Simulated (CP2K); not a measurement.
# Methyl vinyl ether: C 1s absorption

The C K edge of one free molecule of methyl vinyl ether (C₃H₆O), computed by linear-response time-dependent DFT in CP2K (PBE with 45 % exact exchange, aug-cc-pVDZ basis) at a relaxed geometry; the core level is corrected by the GW2X method. Each line is drawn as a Gaussian of 0.6 eV full width. Dashed lines mark the ionisation thresholds.

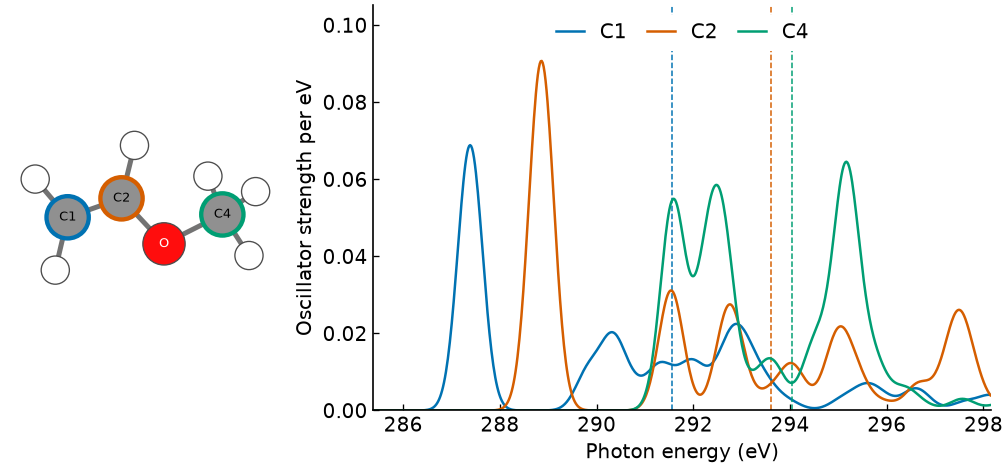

The first maxima lie at 287.4 eV for C1 (bonded to C and two H), 288.9 eV for C2 (bonded to C, O and H) and 291.6 eV for C4 (bonded to O and three H). The level of C4 is the deepest: its ionisation energy, 294.0 eV, exceeds that of C1 by 2.5 eV. C 1s lines computed in this way lie anywhere from about right to 2.5 eV too high, depending on the molecule; vibrations are left out. Lines above the threshold stand for a continuum and depend on the basis set.

Run time: 23 s on 2 threads of Arm Neoverse V2, shared host (CP2K, core-level spectrum, PBEh(45%), all-electron, C3H6O, 10 atoms, basis aug-cc-pVDZ).
